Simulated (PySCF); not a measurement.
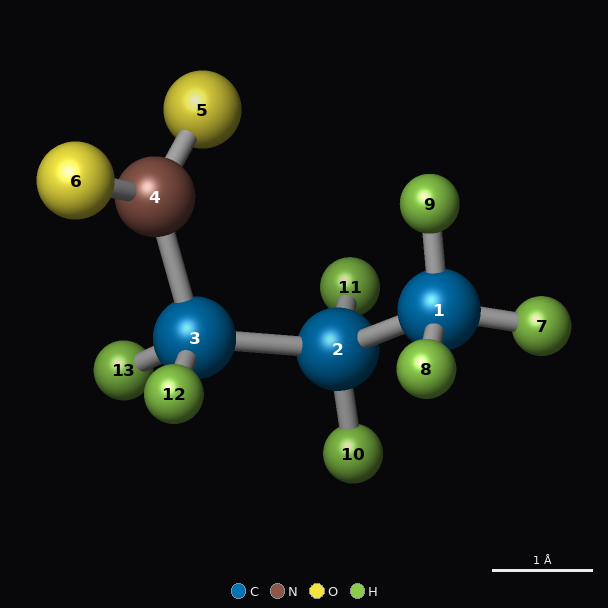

The computed structure is the end point of a PBE0-D3(BJ)/def2-SVP optimisation. No frequency run is at hand to confirm it as a minimum.

Give these bond angles: C1–C2–C3, C1–C2–H10, C1–C2–H11, C2–C1–H8, C2–C1–H9, C2–C3–N4, C3–C2–H10, C3–C2–H11, C3–N4–O6, N4–C3–H12, N4–C3–H13, O5–N4–O6.

```json
{"angle": "C1–C2–C3", "degrees": "113.6"}
{"angle": "C1–C2–H10", "degrees": "110.5"}
{"angle": "C1–C2–H11", "degrees": "110.4"}
{"angle": "C2–C1–H8", "degrees": "111.5"}
{"angle": "C2–C1–H9", "degrees": "111.0"}
{"angle": "C2–C3–N4", "degrees": "112.6"}
{"angle": "C3–C2–H10", "degrees": "106.9"}
{"angle": "C3–C2–H11", "degrees": "108.4"}
{"angle": "C3–N4–O6", "degrees": "116.8"}
{"angle": "N4–C3–H12", "degrees": "105.2"}
{"angle": "N4–C3–H13", "degrees": "104.5"}
{"angle": "O5–N4–O6", "degrees": "125.7"}
```

The PBE0-D3(BJ)/def2-SVP geometry optimisation behind this (13 atoms in its input) needed 59 s of wall time on one thread of Intel Xeon 6975P-C, with a peak memory of 0.52 GiB. The host was shared, so the time is rough.
